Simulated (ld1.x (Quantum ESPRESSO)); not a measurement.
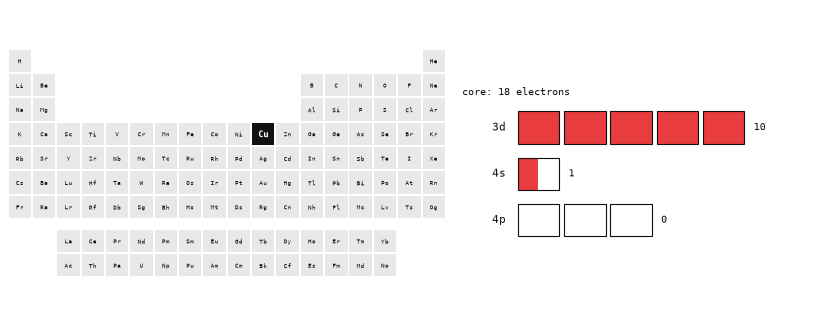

Fig. 1: Left, the place of copper in the periodic table; right, the valence shells of the reference configuration: a box for each of the 2l + 1 orbitals, shaded by the share of the shell that is filled, with the electron count at the right.

**Run report: Cu, pseudopotential generation**

System: copper (Cu, Z = 29), core [Ar], reference valence 3d10 4s1 4p0, valence charge 11.
Method: PAW potential, PBE, scalar-relativistic, made with ld1.x (Quantum ESPRESSO) 7.5.

**The input**
```
 &input
   title='Cu', zed=29., rel=1, dft='PBE', iswitch=3,
   config='[Ar] 3d10 4s1 4p0',
   nld=3, rlderiv=3.90, eminld=-2.0, emaxld=5.0, deld=0.02
 /
 &inputp
   pseudotype=3, lpaw=.true., tm=.true., lloc=-1, rcloc=0.80,
   nlcc=.true., new_core_ps=.true., rcore=0.45,
   which_augfun='BESSEL', rmatch_augfun=0.90,
   file_pseudopw='Cu.UPF', file_wfcaegen='ae.wfc', file_wfcncgen='nc.wfc', file_beta='beta', file_chi='chi', file_wfcusgen='us.wfc'
 /
6
4S  1  0   1.00   0.00  1.25  1.55  0.0
4S  1  0   0.00   0.90  1.25  1.55  0.0
4P  2  1   0.00   0.00  3.25  3.60  0.0
4P  2  1   0.00   2.15  3.25  3.60  0.0
3D  3  2  10.00   0.00  0.85  0.95  0.0
3D  3  2   0.00   0.45  0.85  0.95  0.0
 &test
   configts(1)='3d10 4s1 4p0'
 /
```

Run as:
```bash
ld1.x < Cu.in > Cu.out
```

**Output**
```
     Program LD1 v.7.5
     --------------------------- All-electron run ----------------------------

     Cu
     scalar relativistic calculation

     atomic number is 29.00
     dft =PBE   lsd =0 sic =0 latt =0  beta=0.20 tr2=1.0E-14
     Exchange-correlation= PBE
                           (   1   4   3   4   0   0   0)
     mesh =1199 r(mesh) = 100.25372 a.u. xmin = -7.00 dx = 0.01250
     1 Ry =  13.60569312 eV, c = 137.03599908

     n l     nl                  e(Ry)          e(Ha)          e(eV)
     1 0     1S 1( 2.00)      -650.5489      -325.2745     -8851.1694
     2 0     2S 1( 2.00)       -78.0904       -39.0452     -1062.4738
     2 1     2P 1( 6.00)       -67.3965       -33.6983      -916.9763
     3 0     3S 1( 2.00)        -8.4305        -4.2153      -114.7030
     3 1     3P 1( 6.00)        -5.3024        -2.6512       -72.1430
     3 2     3D 1(10.00)        -0.3703        -0.1851        -5.0378
     4 0     4S 1( 1.00)        -0.3388        -0.1694        -4.6093
     4 1     4P 1( 0.00)        -0.0512        -0.0256        -0.6967

     final scf error:  5.3E-15 reached in  32 iterations

     Etot =   -3309.701531 Ry,   -1654.850765 Ha,  -45030.783357 eV

     Ekin =    3358.932341 Ry,    1679.466170 Ha,   45700.602648 eV
     Encl =   -7969.314771 Ry,   -3984.657386 Ha, -108428.051175 eV
     Eh   =    1435.751702 Ry,     717.875851 Ha,   19534.397054 eV
     Exc  =    -135.070802 Ry,     -67.535401 Ha,   -1837.731883 eV

     normalization and overlap integrals

     s(1S/1S) =  1.000000  <r> =   0.0521  <r2> =    0.0037  r(max) =   0.0341
     s(2S/2S) =  1.000000  <r> =   0.2352  <r2> =    0.0653  r(max) =   0.1960
     s(2P/2P) =  1.000000  <r> =   0.2064  <r2> =    0.0523  r(max) =   0.1585
     s(3S/3S) =  1.000000  <r> =   0.7119  <r2> =    0.5863  r(max) =   0.6112
     s(3P/3P) =  1.000000  <r> =   0.7494  <r2> =    0.6650  r(max) =   0.6189
     s(3D/3D) =  1.000000  <r> =   1.0474  <r2> =    1.5756  r(max) =   0.6036
     s(4S/4S) =  1.000000  <r> =   2.9362  <r2> =   10.2155  r(max) =   2.2710
     s(4P/4P) =  1.000000  <r> =   5.1791  <r2> =   33.4210  r(max) =   3.6517

     ------------------------ End of All-electron run ------------------------

     --------------------- Generating PAW atomic setup --------------------

      Generating local potential from pseudized AE potential:
      Matching radius rcloc =   0.8000

      Local pseudo, rcloc= 0.805 Estimated cut-off energy=    38.49 Ry

      Computing core charge for nlcc:

       r > 0.45 : true rho core
      Core charge pseudized with two Bessel functions
      Integrated core pseudo-charge :  10.08
      Wfc-us  4S rcutus= 1.541  Estimated cut-off energy=    49.63 Ry
      Wfc-us  4S rcutus= 1.541  Estimated cut-off energy=    17.63 Ry
      Wfc-us  4P rcutus= 3.606  Estimated cut-off energy=     5.75 Ry
      Wfc-us  4P rcutus= 3.606  Estimated cut-off energy=     5.60 Ry
      Wfc-us  3D rcutus= 0.959  Estimated cut-off energy=   123.93 Ry
      Wfc-us  3D rcutus= 0.959  Estimated cut-off energy=   127.50 Ry

     Required augmentation: BESSEL   radius:    0.900000
     Suggested rho cutoff for augmentation: 122.44 Ry

     Estimated PAW energy = -212.944499 Ryd

     The PAW screened D coefficients
     7.15558    -0.11805     0.00000     0.00000     0.00000     0.00000
    -0.11805     0.56712     0.00000     0.00000     0.00000     0.00000
     0.00000     0.00000     0.09921     0.16337     0.00000     0.00000
     0.00000     0.00000     0.16337     0.39923     0.00000     0.00000
     0.00000     0.00000     0.00000     0.00000    -1.65460    -1.09150
     0.00000     0.00000     0.00000     0.00000    -1.09150    -0.71605

     The PAW descreened D coefficients (US)
    -2.61192     1.23035     0.00000     0.00000     0.00000     0.00000
     1.23035     1.62920     0.00000     0.00000     0.00000     0.00000
     0.00000     0.00000    -0.64555     0.20544     0.00000     0.00000
     0.00000     0.00000     0.20544     0.85716     0.00000     0.00000
     0.00000     0.00000     0.00000     0.00000     3.66090     2.63954
     0.00000     0.00000     0.00000     0.00000     2.63954     1.90117

     ------------------- End of pseudopotential generation -------------------

     --------------------------- All-electron run ----------------------------

     Cu
     scalar relativistic calculation

     atomic number is 29.00
     dft = SLA  PW   PBX  PBC   lsd =0 sic =0 latt =0  beta=0.20 tr2=1.0E-14
     Exchange-correlation=  SLA  PW   PBX  PBC
                           (   1   4   3   4   0   0   0)
     mesh =1199 r(mesh) = 100.25372 a.u. xmin = -7.00 dx = 0.01250
     1 Ry =  13.60569312 eV, c = 137.03599908

     n l     nl                  e(Ry)          e(Ha)          e(eV)
     1 0     1S 1( 2.00)      -650.5489      -325.2745     -8851.1694
     2 0     2S 1( 2.00)       -78.0904       -39.0452     -1062.4738
     2 1     2P 1( 6.00)       -67.3965       -33.6983      -916.9763
     3 0     3S 1( 2.00)        -8.4305        -4.2153      -114.7030
     3 1     3P 1( 6.00)        -5.3024        -2.6512       -72.1430
     3 2     3D 1(10.00)        -0.3703        -0.1851        -5.0378
     4 0     4S 1( 1.00)        -0.3388        -0.1694        -4.6093
     4 1     4P 1( 0.00)        -0.0512        -0.0256        -0.6967

     final scf error:  5.3E-15 reached in  32 iterations

     Etot =   -3309.701531 Ry,   -1654.850765 Ha,  -45030.783357 eV

     Ekin =    3358.932341 Ry,    1679.466170 Ha,   45700.602648 eV
     Encl =   -7969.314771 Ry,   -3984.657386 Ha, -108428.051175 eV
     Eh   =    1435.751702 Ry,     717.875851 Ha,   19534.397054 eV
     Exc  =    -135.070802 Ry,     -67.535401 Ha,   -1837.731883 eV

     normalization and overlap integrals

     s(1S/1S) =  1.000000  <r> =   0.0521  <r2> =    0.0037  r(max) =   0.0341
     s(2S/2S) =  1.000000  <r> =   0.2352  <r2> =    0.0653  r(max) =   0.1960
     s(2P/2P) =  1.000000  <r> =   0.2064  <r2> =    0.0523  r(max) =   0.1585
     s(3S/3S) =  1.000000  <r> =   0.7119  <r2> =    0.5863  r(max) =   0.6112
     s(3P/3P) =  1.000000  <r> =   0.7494  <r2> =    0.6650  r(max) =   0.6189
     s(3D/3D) =  1.000000  <r> =   1.0474  <r2> =    1.5756  r(max) =   0.6036
     s(4S/4S) =  1.000000  <r> =   2.9362  <r2> =   10.2155  r(max) =   2.2710
     s(4P/4P) =  1.000000  <r> =   5.1791  <r2> =   33.4210  r(max) =   3.6517

     ------------------------ End of All-electron run ------------------------

     Computing logarithmic derivative in   3.91171

       Warning: n=1, l=0 expected 0 nodes, found 1
       Setting wfc to zero for this iteration
       (This warning will only be printed once per wavefunction)

       Zero norm: self consistency problem; state:  2 (l=  0, j=0.0)
       Zero norm: self consistency problem; state:  2 (l=  0, j=0.0)
       Zero norm: self consistency problem; state:  2 (l=  0, j=0.0)
       Zero norm: self consistency problem; state:  2 (l=  0, j=0.0)
       Zero norm: self consistency problem; state:  2 (l=  0, j=0.0)
       Zero norm: self consistency problem; state:  2 (l=  0, j=0.0)
       Zero norm: self consistency problem; state:  2 (l=  0, j=0.0)
       Zero norm: self consistency problem; state:  2 (l=  0, j=0.0)
       Zero norm: self consistency problem; state:  2 (l=  0, j=0.0)
       Zero norm: self consistency problem; state:  2 (l=  0, j=0.0)
       Zero norm: self consistency problem; state:  2 (l=  0, j=0.0)
       Zero norm: self consistency problem; state:  2 (l=  0, j=0.0)
       Zero norm: self consistency problem; state:  2 (l=  0, j=0.0)
       Zero norm: self consistency problem; state:  2 (l=  0, j=0.0)
       Zero norm: self consistency problem; state:  2 (l=  0, j=0.0)
       Zero norm: self consistency problem; state:  2 (l=  0, j=0.0)
       Zero norm: self consistency problem; state:  2 (l=  0, j=0.0)
       Zero norm: self consistency problem; state:  2 (l=  0, j=0.0)
       Zero norm: self consistency problem; state:  2 (l=  0, j=0.0)
       Zero norm: self consistency problem; state:  2 (l=  0, j=0.0)
       Zero norm: self consistency problem; state:  2 (l=  0, j=0.0)
       Zero norm: self consistency problem; state:  2 (l=  0, j=0.0)
       Zero norm: self consistency problem; state:  2 (l=  0, j=0.0)
       Zero norm: self consistency problem; state:  2 (l=  0, j=0.0)
       Zero norm: self consistency problem; state:  2 (l=  0, j=0.0)
       Zero norm: self consistency problem; state:  2 (l=  0, j=0.0)
       Zero norm: self consistency problem; state:  2 (l=  0, j=0.0)
       Zero norm: self consistency problem; state:  2 (l=  0, j=0.0)

 %%%%%%%%%%%%%%%%%%%%%%%%%%%%%%%%%%%%%%%%%%%%%%%%%%%%%%%%%%%%%%%%%%%%%%%%%%%%%%
     Error in routine run_pseudo (1):
     Errors in PS-KS equation
 %%%%%%%%%%%%%%%%%%%%%%%%%%%%%%%%%%%%%%%%%%%%%%%%%%%%%%%%%%%%%%%%%%%%%%%%%%%%%%

     stopping ...
```

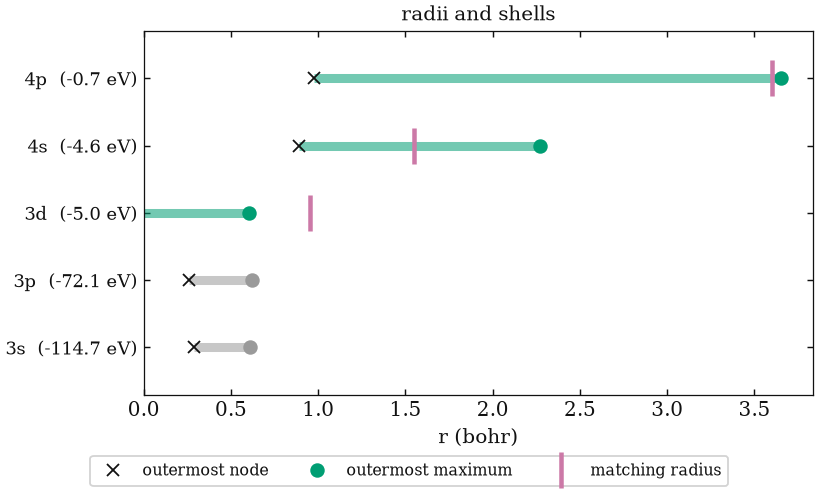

Fig. 2: Outer shells of the all-electron reference atom: each bar runs from the outermost node (or the nucleus) to the outermost maximum of u(r); the tick is the radius chosen for the pseudo-wave. Shells without a tick have no pseudo-wave of their own. Levels, nodes and maxima are from ld1.x, scalar-relativistic.

- Radii against the shells: 3d: 0.95 bohr, outside the maximum; 4s: 1.55 bohr, between node and maximum; 4p: 3.60 bohr, between node and maximum.

**Outcome**

```
 quantity                      value
  outcome        ended with an error
 hardware  1 CPU thread, shared host
wall time                     0.59 s
```

**Diagnosis**

The generator stopped with the message “run_pseudo: Errors in PS-KS equation”. In words: the pseudo-atom solver did not find the valence states with the expected number of nodes, which is the usual sign of a ghost state.
